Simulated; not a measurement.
## H-type WTe2 bilayer (3R stacking) in a perpendicular field

Aim: how the H-type WTe2 bilayer (3R stacking) screens a field along its normal, and what the field does to its bands. A positive field points along +c.

Calculated with an electronic-structure code; plane-wave DFT, PBE-D3(BJ), built-in PAW, in the first sound run; inputs show where later runs differ.

## (1) Set-up

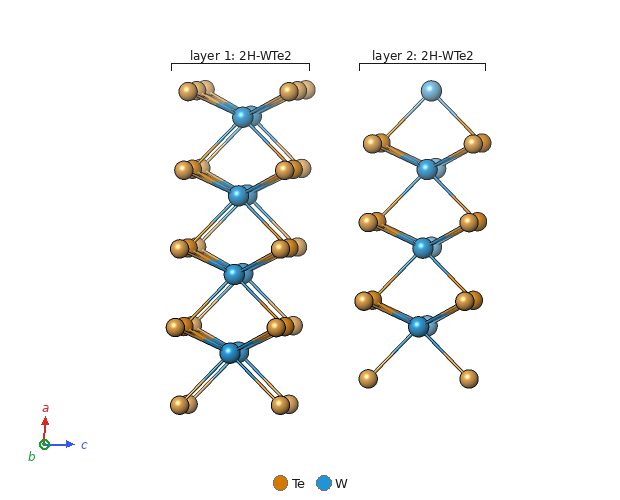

The cell as given, from the side, with the c axis across the page (tellurium orange, tungsten blue). 3×1×1 cells are drawn. Some periodic images of atoms are drawn too.

The cell holds 6 atoms: 4 Te and 2 W. Cell: a = 3.550 Å, b = 3.550 Å, c = 53.567 Å, α = 90.0°, β = 90.0°, γ = 120.0°. Regions: layer 1: 2H-WTe2, 3 atoms (2 Te and 1 W); layer 2: 2H-WTe2, 3 atoms (2 Te and 1 W). Vacuum lies along c.

## (2) Relaxing the slab

The starting cell is a guess, so the in-plane lattice and the atoms are relaxed first, with the slab cut off from its images along the normal.

input.yaml

```yaml
crystal:
  lattice:
    - [3.55, 0.0, 0.0]
    - [-1.775, 3.0743901834, 0.0]
    - [0.0, 0.0, 53.5672636854]
  atoms:
    - { symbol: Te, position: [0.3333333333, 0.6666666667, 0.3948306959] }
    - { symbol: W, position: [0.0, 0.0, 0.4320141506] }
    - { symbol: Te, position: [0.3333333333, 0.6666666667, 0.4691976053] }
    - { symbol: Te, position: [0.6666666667, 0.3333333333, 0.5308023947] }
    - { symbol: W, position: [0.3333333333, 0.6666666667, 0.5679858494] }
    - { symbol: Te, position: [0.6666666667, 0.3333333333, 0.6051693041] }
  periodic: [true, true, false]
kpoints:
  mp_grid: { grid: [12, 12, 1] }
hamiltonian:
  xc: pbe
  dispersion: d3bj
scf:
  occupations: { method: fermi_dirac, width: 0.05 }
  convergence: { dr2_threshold: 1.0e-09 }
relax:
  f_tol: 0.004
  max_steps: 90
  cell: {}
output:
  write_potential: true
  write_density: true
  volumetric_format: npy
```

On the command line:

```
dft run input.yaml --threads 4 --pin off --max-ram 12288MiB --backend cpu --events-out ev --progress --plain --runs-dir out
```

Numbers of over 12 decimals in the logs are rounded to 6 here.

The log of the run:

```text
Warning: relax.cell: scf.convergence.dr2_threshold = 1e-9 eV is looser than the 1.32656342382e-10 eV advised for a relaxation that steers and ends on the stress (1e-10 eV for each atom of the cell: 6, times the square of relax.cell.stress_2d_tol = 0.05 N/m over 21.3 Å (the atoms' height at the walk's start and 5 Å past either face), 2.351e-2 GPa, over a crystal's default 0.05). What an SCF threshold leaves in a stress goes as its square root, and in the free energy as the threshold itself, and one threshold admits the most on a small cell: [figures from the program's tests cut] Set scf.convergence.dr2_threshold to 1.32656342382e-10 eV or tighter. [rest of the remark cut]
Engine: dft, x86_64-unknown-linux-gnu
Pseudopotentials: kind: paw
Pseudopotential: Te, paw, valence charge 16, recommended cutoff 420 eV (normal), Te.paw
Pseudopotential: W, paw, valence charge 14, recommended cutoff 420 eV (normal), W.paw
Functional definition: PBE
  parameter kappa = 0.804
  parameter beta = 0.066725
  exchange = pbe_x(kappa = kappa, mu = beta*pi^2/3)
  correlation = pbe_c(beta = beta)
Crystal: 6 atoms, lattice volume = 584.638 Å³
Basis set: ecut = 420 eV, 11297 PW (Γ), exchange–correlation on 48×48×720 points (8 copies of the dense FFT grid, shifted against one another)
Bands: 56, of which v1, the nominal top of the filled ones, is band 46 counted from 1 (45 counted from 0)
Symmetry: 6 space group operations
Space group: P3m1 (ITA 156), of the structure as read, at distance tolerance 8.4e-5 Å
k-points: 19 of 144 (time reversal used)
Non-local potential: Te, projectors of the file, l = 0: 2, l = 1: 2, l = 2: 2, l = 3: 2
Non-local potential: W, projectors of the file, l = 0: 3, l = 1: 2, l = 2: 2, l = 3: 1
PAW form: soft (Blöchl's): semilocal exchange-correlation on the pseudo side does not see the compensation charge
PAW one-centre angular grid: Te, 590 points (default); XC on 64 Gauss nodes
PAW one-centre angular grid: W, 590 points (default); XC on 64 Gauss nodes
Initial density: superposition of atomic densities (neutral atoms: chi_scale 0, normalization atom), corrected by the library's trained network
Initial wavefunctions: pseudopotential atomic-orbital guess
Functional: x = pbe(κ = 0.804, μ = 0.219515), c = pbe(β = 0.066725)
SCF iter   1: F=—  HF=-48691.681948 eV  |F-HF|=—  |Δ(HF+E_count)|=         —  Δρ=2.36e-3  dr2=9.95e-2  ethr=1.77e-3  ⟨swp⟩=16.4  Hψ=6657  notcnv=0
preconditioner: auto → Resta (q_TF=auto, 2.005 Å⁻¹)  ε∞=2.7  [insulator: Δε(μ)=0.788 eV  Ē_g=7.011 eV  σ=0.050 eV  W_gap=1.00  n_scr=34 (ndim 8)  ℏωp=9.2 eV  f_vac=0.715  D(μ)=0.00/eV (n_scr^D=0)  ε∞_Penn≈2.7  vacuum switching on, ρ_ref=3.6e-3 e/Å³]
SCF iter   2: F=—  HF=-48691.698936 eV  |F-HF|=—  |Δ(HF+E_count)|=   1.70e-2  Δρ=1.87e-3  dr2=2.87e-1  ethr=1.08e-4  ⟨swp⟩=4.1  Hψ=2259  notcnv=0  defer=45
SCF iter   3: F=—  HF=-48691.682432 eV  |F-HF|=—  |Δ(HF+E_count)|=   1.65e-2  Δρ=1.06e-3  dr2=1.86e-2  ethr=1.08e-4  ⟨swp⟩=3.6  Hψ=1680  notcnv=0  defer=45
SCF iter   4: F=—  HF=-48691.683992 eV  |F-HF|=—  |Δ(HF+E_count)|=   1.56e-3  Δρ=4.14e-4  dr2=4.14e-3  ethr=2.03e-5  ⟨swp⟩=2.8  Hψ=1404  notcnv=0  defer=45
SCF iter   5: F=—  HF=-48691.683837 eV  |F-HF|=—  |Δ(HF+E_count)|=   1.55e-4  Δρ=1.72e-4  dr2=1.13e-3  ethr=4.50e-6  ⟨swp⟩=3.0  Hψ=1532  notcnv=0  defer=45
SCF iter   6: F=—  HF=-48691.683831 eV  |F-HF|=—  |Δ(HF+E_count)|=   6.31e-6  Δρ=1.10e-4  dr2=5.36e-4  ethr=1.23e-6  ⟨swp⟩=2.8  Hψ=1444  notcnv=0  defer=45
SCF iter   7: F=—  HF=-48691.683801 eV  |F-HF|=—  |Δ(HF+E_count)|=   3.01e-5  Δρ=4.78e-5  dr2=2.41e-5  ethr=5.83e-7  ⟨swp⟩=2.3  Hψ=1332  notcnv=0  defer=45
SCF iter   8: F=—  HF=-48691.683794 eV  |F-HF|=—  |Δ(HF+E_count)|=   7.05e-6  Δρ=1.87e-5  dr2=4.42e-6  ethr=2.62e-8  ⟨swp⟩=3.0  Hψ=1649  notcnv=0  defer=45
SCF iter   9: F=—  HF=-48691.683856 eV  |F-HF|=—  |Δ(HF+E_count)|=   6.23e-5  Δρ=1.39e-5  dr2=5.36e-6  ethr=4.80e-9  ⟨swp⟩=3.0  Hψ=1532  notcnv=0  defer=45
SCF iter  10: F=—  HF=-48691.683855 eV  |F-HF|=—  |Δ(HF+E_count)|=   6.19e-7  Δρ=4.73e-6  dr2=1.03e-7  ethr=4.80e-9  ⟨swp⟩=2.6  Hψ=1274  notcnv=0  defer=45
SCF iter  11: F=—  HF=-48691.683855 eV  |F-HF|=—  |Δ(HF+E_count)|=   2.02e-7  Δρ=1.64e-6  dr2=1.63e-7  ethr=1.12e-10  ⟨swp⟩=3.5  Hψ=2101  notcnv=0  defer=45
SCF iter  12: F=—  HF=-48691.683855 eV  |F-HF|=—  |Δ(HF+E_count)|=   3.47e-8  Δρ=1.91e-6  dr2=3.88e-7  ethr=1.12e-10  ⟨swp⟩=3.0  Hψ=1526  notcnv=0  defer=45  recentre
SCF iter  13: F=—  HF=-48691.683855 eV  |F-HF|=—  |Δ(HF+E_count)|=   1.17e-8  Δρ=3.89e-7  dr2=1.87e-9  ethr=1.12e-10  ⟨swp⟩=2.9  Hψ=1469  notcnv=0  defer=45
SCF iter  14: F=-48691.683855 eV  HF=-48691.683855 eV  |F-HF|=2.46e-9  |Δ(HF+E_count)|=   4.02e-9  Δρ=1.65e-7  dr2=1.81e-10  ethr=1.09e-12  ⟨swp⟩=13.0  Hψ=7706  notcnv=0
SCF 1 converged in 14 iterations: F = -48691.683855 eV  dr2 = 1.81e-10
  greatest PAW one-centre occupation: 1.000 electrons in one spin orbital (limit 2), on the W atom at site 4 (counted from 0), in its partial waves of l = 0
relax step   1: F+E_penalty+E_count = -48691.68385544 eV  Δ(F+E_penalty+E_count) = +0.000e0 eV  max|allowed force component| = 2.111e0 eV/Å  Δτ_max = 0.0000 Å  P = -10.966 N/m  Ω = 584.638 Å³  fix = [c, alpha, beta]  reactions: c -0.000 N/m  (14 SCF iters, accepted)
Crystal: 6 atoms, lattice volume = 574.497 Å³
Basis set: ecut = 420 eV, 11177 PW (Γ), exchange–correlation on 48×48×720 points (8 copies of the dense FFT grid, shifted against one another)
Initial density: handed on by an earlier stage of this run
Initial wavefunctions: those handed on with the density
iter 1 solved again at ethr=8.01e-4 eV; its pass at ethr=3.10e-3 eV (dr2=7.37e-1 eV) is discarded
SCF iter   1: F=—  HF=-48692.612721 eV  |F-HF|=—  |Δ(HF+E_count)|=         —  Δρ=7.87e-3  dr2=7.46e-1  ethr=8.01e-4  ⟨swp⟩=2.0  Hψ=7258  notcnv=0
preconditioner: auto → Resta (q_TF=auto, 2.011 Å⁻¹)  ε∞=2.5  [insulator: Δε(μ)=0.983 eV  Ē_g=7.593 eV  σ=0.050 eV  W_gap=1.00  n_scr=34 (ndim 8)  ℏωp=9.3 eV  f_vac=0.722  D(μ)=0.00/eV (n_scr^D=0)  ε∞_Penn≈2.5  vacuum switching on, ρ_ref=4.2e-3 e/Å³]
SCF iter   2: F=—  HF=-48692.596473 eV  |F-HF|=—  |Δ(HF+E_count)|=   1.62e-2  Δρ=5.78e-3  dr2=7.28e-1  ethr=8.01e-4  ⟨swp⟩=4.1  Hψ=2008  notcnv=0  defer=2
SCF iter   3: F=—  HF=-48692.506485 eV  |F-HF|=—  |Δ(HF+E_count)|=   9.00e-2  Δρ=2.43e-3  dr2=2.81e-2  ethr=7.91e-4  ⟨swp⟩=3.7  Hψ=1828  notcnv=0  defer=50
SCF iter   4: F=—  HF=-48692.500153 eV  |F-HF|=—  |Δ(HF+E_count)|=   6.33e-3  Δρ=4.63e-4  dr2=4.90e-3  ethr=3.05e-5  ⟨swp⟩=3.4  Hψ=1772  notcnv=0  defer=51
[...]
SCF iter  11: F=—  HF=-48692.550093 eV  |F-HF|=—  |Δ(HF+E_count)|=   3.04e-8  Δρ=1.72e-6  dr2=2.92e-8  ethr=4.51e-10  ⟨swp⟩=2.9  Hψ=1571  notcnv=0  defer=21
SCF iter  12: F=—  HF=-48692.550093 eV  |F-HF|=—  |Δ(HF+E_count)|=   2.18e-8  Δρ=6.21e-7  dr2=9.05e-9  ethr=3.18e-11  ⟨swp⟩=3.1  Hψ=1944  notcnv=0  defer=22
SCF iter  13: F=-48692.550093 eV  HF=-48692.550093 eV  |F-HF|=2.91e-10  |Δ(HF+E_count)|=   1.99e-9  Δρ=1.20e-7  dr2=2.02e-10  ethr=1.09e-12  ⟨swp⟩=11.7  Hψ=9069  notcnv=0
SCF 3 converged in 13 iterations: F = -48692.550093 eV  dr2 = 2.02e-10
relax step   3: F+E_penalty+E_count = -48692.55009260 eV  Δ(F+E_penalty+E_count) = -5.015e-2 eV  max|allowed force component| = 1.218e-1 eV/Å  Δτ_max = 0.1927 Å  P = +0.146 N/m  Ω = 567.697 Å³  energy of the carried Pulay correction = +8.907e-4 eV  fix = [c, alpha, beta]  reactions: c +0.000 N/m  (13 SCF iters, accepted)
[...]
relax step   4: F+E_penalty+E_count = -48692.55216838 eV  Δ(F+E_penalty+E_count) = -2.076e-3 eV  max|allowed force component| = 4.501e-2 eV/Å  Δτ_max = 0.0797 Å  P = +0.319 N/m  Ω = 570.532 Å³  energy of the carried Pulay correction = +7.398e-4 eV  fix = [c, alpha, beta]  reactions: c +0.000 N/m  (12 SCF iters, accepted)
[...]
relax step   5: F+E_penalty+E_count = -48692.55332561 eV  Δ(F+E_penalty+E_count) = -1.157e-3 eV  max|allowed force component| = 2.947e-2 eV/Å  Δτ_max = 0.0416 Å  P = -0.029 N/m  Ω = 571.714 Å³  energy of the carried Pulay correction = +6.771e-4 eV  fix = [c, alpha, beta]  reactions: c -0.000 N/m  (12 SCF iters, accepted)
[...]
relax step   6: F+E_penalty+E_count = -48692.55358235 eV  Δ(F+E_penalty+E_count) = -2.567e-4 eV  max|allowed force component| = 2.113e-3 eV/Å  Δτ_max = 0.0089 Å  P = -0.001 N/m  Ω = 571.158 Å³  energy of the carried Pulay correction = +7.066e-4 eV  fix = [c, alpha, beta]  reactions: c -0.000 N/m  (11 SCF iters, accepted)
Initial wavefunctions: pseudopotential atomic-orbital guess (no wavefunctions were taken with the density)
iter 1 solved again at ethr=3.26e-7 eV; its pass at ethr=3.10e-3 eV (dr2=3.00e-4 eV) is discarded
SCF iter   1: F=—  HF=-48692.552752 eV  |F-HF|=—  |Δ(HF+E_count)|=         —  Δρ=1.81e-5  dr2=2.61e-7  ethr=3.26e-7  ⟨swp⟩=6.1  Hψ=11588  notcnv=0
eigensolver tolerance schedule: the retry pair's looser diagonalisation over-reported the residual by 1149.48 of it (diagonalisation noise at 0.14 of the residual, at the tolerance the schedule requests for it); recorded, not acted on — ethr = c·dr2/N_el stays at c = 1.0e-1
preconditioner: auto → Resta (q_TF=auto, 2.012 Å⁻¹)  ε∞=2.5  [insulator: Δε(μ)=1.105 eV  Ē_g=7.637 eV  σ=0.050 eV  W_gap=1.00  n_scr=34 (ndim 8)  ℏωp=9.3 eV  f_vac=0.727  D(μ)=0.00/eV (n_scr^D=0)  ε∞_Penn≈2.5  vacuum switching on, ρ_ref=4.2e-3 e/Å³]
SCF iter   2: F=—  HF=-48692.552815 eV  |F-HF|=—  |Δ(HF+E_count)|=   6.24e-5  Δρ=9.15e-6  dr2=7.26e-8  ethr=2.83e-10  ⟨swp⟩=5.0  Hψ=3295  notcnv=0
SCF iter   3: F=—  HF=-48692.552815 eV  |F-HF|=—  |Δ(HF+E_count)|=   9.00e-8  Δρ=2.38e-6  dr2=1.10e-7  ethr=7.89e-11  ⟨swp⟩=3.0  Hψ=2224  notcnv=0
SCF iter   4: F=—  HF=-48692.552815 eV  |F-HF|=—  |Δ(HF+E_count)|=   9.85e-9  Δρ=1.16e-6  dr2=1.12e-8  ethr=7.89e-11  ⟨swp⟩=3.0  Hψ=1614  notcnv=0
SCF iter   5: F=—  HF=-48692.552815 eV  |F-HF|=—  |Δ(HF+E_count)|=  8.22e-10  Δρ=4.97e-7  dr2=9.87e-9  ethr=1.22e-11  ⟨swp⟩=3.3  Hψ=1714  notcnv=0
SCF iter   6: F=-48692.552815 eV  HF=-48692.552815 eV  |F-HF|=5.17e-10  |Δ(HF+E_count)|=  5.68e-10  Δρ=1.80e-7  dr2=3.42e-10  ethr=1.09e-12  ⟨swp⟩=16.4  Hψ=9549  notcnv=0
SCF 7 converged in 6 iterations: F = -48692.552815 eV  dr2 = 3.42e-10
relax step   7: F+E_penalty+E_count = -48692.55281492 eV  Δ(F+E_penalty+E_count) = +7.674e-4 eV  max|allowed force component| = 2.173e-3 eV/Å  Δτ_max = 0.0000 Å  P = +0.003 N/m  Ω = 571.158 Å³  fix = [c, alpha, beta]  reactions: c +0.000 N/m  stress off target by 2.80e-3 N/m on what of the cell is left free  SCF on the basis re-selected at this cell (its energy is not comparable with the rows above)  (6 SCF iters)
basis re-selected at this cell: Δ(F+E_penalty+E_count) = +7.674e-4 eV, ΔP = +0.003 N/m vs the last step (what re-selecting the basis moved, of the pressure what is left beyond the Pulay correction that the steps carried, after the strain that the cell walked since its last selection, with what the two solves' SCF thresholds leave and, on support functions, any second-order correction that the steps lacked; it is no m [...]
WARN: The output density's exchange-correlation potential varies sharply where the density is thin. Do not read a vacuum level from v_tot or v_xc, or from such a field of the output density. On a cell that repeats whose density bears no net charge and no dipole along the vacuum's axis use v_es (v_loc + v_h of the components); under efield.dipole_correction with no amplitude use v_es + v_field, which holds any externa [...]
SCF converged after 6 iterations
Free energy (F): -48692.552815 eV
Harris-Foulkes:  -48692.552815 eV  (|F-HF|=5.17e-10)
Internal energy: -48692.552812 eV  (E = F + TS)
E sigma→0 (E₀):  -48692.552814 eV
Entropy (-TS):   -0.000003 eV (-0.000 meV/atom)
Fermi energy:    -4.081959 eV
--- Per-component energies (eV) ---
  E_band       = -2811.810005
  E_kinetic    = 1627.421547
  E_local      = -653421.752665  (includes V_loc(G=0)·N_el)
  E_nonlocal   = -1236.549676
  E_hartree    = 326444.409342
  E_xc         = -1032.236447
  E_vxc        = -895.999459  (∫ρ·V_xc dr)
  E_paw        = -35776.962496  (= ΣΔE_a)
  E_vpaw       = -1773.746664  (= ΣTr[D̂ρ^β])
  E_aug_tail   = -0.000801  (compensation charges beyond the density's cutoff)
  E_ewald      = 314705.896710
  E_disp       = -2.778325  (pairwise vdW)
  E_smearing   = -0.000003  (= −TS)
  E_closure    = 0.000000  (closes the sum)
  Σ components = -48692.552815   (vs F -48692.552815, Δ=0.00e0)
--- Forces (eV/Å), atoms counted from 1 ---
  atom   1  Te     0.00000000     0.00000000     0.00187636
  atom   2  W      0.00000000    -0.00000000    -0.00189574
  atom   3  Te     0.00000000     0.00000000     0.00210884
  atom   4  Te    -0.00000000     0.00000000    -0.00217388
  atom   5  W      0.00000000    -0.00000000     0.00178514
  atom   6  Te     0.00000000     0.00000000    -0.00170461
  max |Σ_I F_I| component: 3.90e-6 eV/Å
--- 2D stress c σ (N/m, compression-positive) ---
        0.002798       0.000000       0.000000
        0.000000       0.002798       0.000000
        0.000000       0.000000       0.000000
  P = ½ c Tr σ = 0.0028 N/m
--- Band table (eV; the first three rows and the last of 19) ---
  k-point 0: bands = [... 42 lower, -5.4624, -5.4624, -5.4361, -4.6212, -1.5812, -1.5812, -1.4366, -1.4366, ... 6 higher]
  k-point 1: bands = [... 42 lower, -5.5967, -5.4777, -5.3834, -4.6712, -1.9225, -1.8473, -1.7781, -1.6814, ... 6 higher]
  k-point 2: bands = [... 42 lower, -5.8919, -5.5844, -5.4323, -4.9868, -2.7152, -2.4888, -2.2851, -2.0732, ... 6 higher]
  k-point 18: bands = [... 42 lower, -6.7116, -6.5822, -4.7022, -4.6017, -3.4882, -3.4203, -2.7845, -2.6659, ... 6 higher]
  the weakly bound empty levels are not read free of the cell's end (no_gap_told)
--- Relaxed structure (6 steps of the walk, 6 accepted, 1 SCFs on fresh bases) ---
  F+E_penalty+E_count = -48692.55281492 eV   max|allowed force component| = 2.173e-3 eV/Å   (the final SCF, on the basis selected at the relaxed cell)
  cell:  # Å, volume = 571.1576 Å³
    - [3.508835, 0, 0]
    - [-1.754417, 3.038740, 0]
    - [0, 0, 53.5672636854]
  atoms:
    - { symbol: Te, position: [0.333333, 0.666667, 0.401494] }
    - { symbol: W, position: [-9.46347130152835e-18, -2.239109450493789e-17, 0.435551] }
    - { symbol: Te, position: [0.333333, 0.666667, 0.469530] }
    - { symbol: Te, position: [0.666667, 0.333333, 0.530434] }
    - { symbol: W, position: [0.333333, 0.666667, 0.564486] }
    - { symbol: Te, position: [0.666667, 0.333333, 0.598505] }
```

It took 80 s on 4 threads of AMD EPYC 9R14 (Zen 4), shared host; peak memory 1.4 GiB.

Step by step:

| step | energy less that of the first step (eV) | largest force component (eV/Å) | volume (Å³) |
| --- | --- | --- | --- |
| 1 | 0.0000 | 2.1108 | 584.64 |
| 2 | -0.8161 | 0.4613 | 574.50 |
| 3 | -0.8662 | 0.1218 | 567.70 |
| 4 | -0.8683 | 0.0450 | 570.53 |
| 5 | -0.8695 | 0.0295 | 571.71 |
| 6 | -0.8697 | 0.0021 | 571.16 |
| 7* | -0.8690 | 0.0022 | 571.16 |

Relaxation steps marked * repeat the geometry before them on a plane-wave basis chosen anew for their cell, so energy and pressure can jump there.

The run keeps the 6 symmetry operations that it works with, so distortions that break them were not tested.

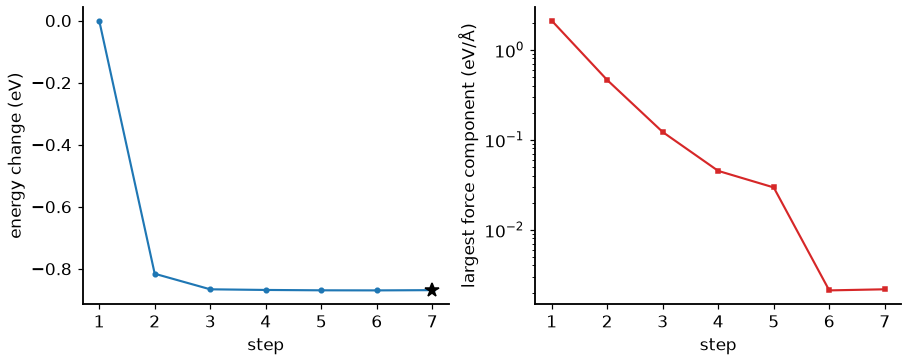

Energy and largest force along the relaxation. Stars mark steps on a basis chosen anew.

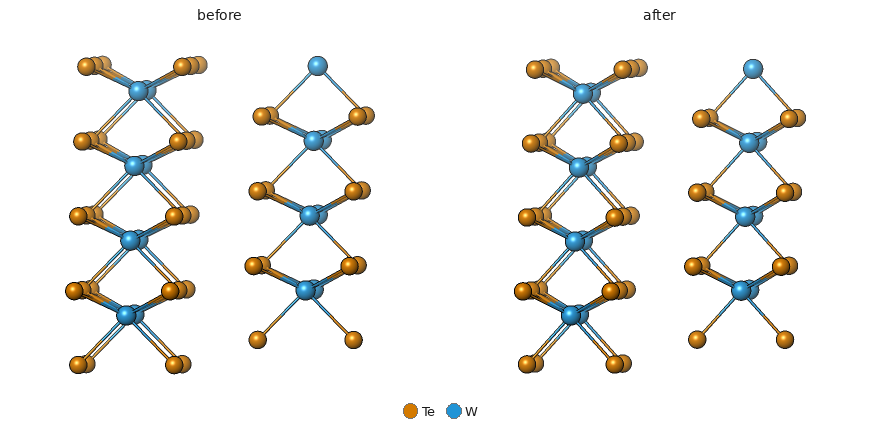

The structure before and after the relaxation, drawn at the same scale.

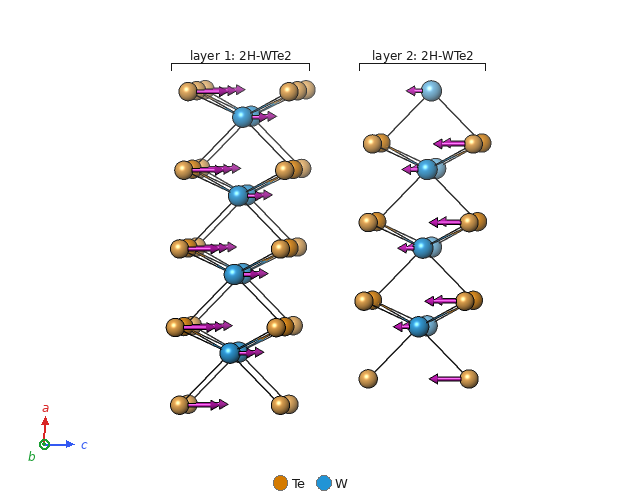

Displacements in the relaxation, exaggerated, measured against the changing cell; the longest in the cell stands for 0.36 Å. 3×1×1 cells are drawn. Some periodic images of atoms are drawn too.

| cell as run | before | after | change |
| --- | --- | --- | --- |
| a (Å) | 3.550 | 3.509 | -1.2 % |
| b (Å) | 3.550 | 3.509 | -1.2 % |

The atoms that moved most (Å, along periodic axes as changes of fractional coordinates times the final cell, across vacuum about the mean position):

| atom | dx | dy | dz | length |
| --- | --- | --- | --- | --- |
| Te6 | 0.000 | 0.000 | -0.357 | 0.357 |
| Te1 | 0.000 | 0.000 | 0.357 | 0.357 |
| W2 | 0.000 | 0.000 | 0.189 | 0.189 |
| W5 | 0.000 | 0.000 | -0.187 | 0.187 |
| Te4 | 0.000 | 0.000 | -0.020 | 0.020 |
| Te3 | 0.000 | 0.000 | 0.018 | 0.018 |

The relaxed structure:

```cif
data_structure
_symmetry_space_group_name_H-M 'P 1'
_symmetry_Int_Tables_number 1
_cell_length_a 3.5088
_cell_length_b 3.5088
_cell_length_c 53.5673
_cell_angle_alpha 90.000
_cell_angle_beta 90.000
_cell_angle_gamma 120.000
_cell_volume 571.16
loop_
_atom_site_label
_atom_site_type_symbol
_atom_site_fract_x
_atom_site_fract_y
_atom_site_fract_z
_atom_site_occupancy
Te1 Te 0.33333 0.66667 0.40149 1
W2 W 0.00000 0.00000 0.43555 1
Te3 Te 0.33333 0.66667 0.46953 1
Te4 Te 0.66667 0.33333 0.53043 1
W5 W 0.33333 0.66667 0.56449 1
Te6 Te 0.66667 0.33333 0.59850 1
```

The lattice constant a goes from 3.550 to 3.509 Å.

[end of part 1 of 4]

[Logs are printed without paths, hosts, clocks, repeated set-up lines and the standing remarks that a program may print on its own settings, such as how far it seeks lower states.]

[Hosts, paths, dates, database ids (printed as entryN), source tags and the programs' standing remarks are cut or masked in the printed files.]

[Maps of the electrostatic potential energy from the program leave out the sawtooth potential of an applied field or a dipole correction, so their vacuum need not be flat; planar profiles and work functions include it.]
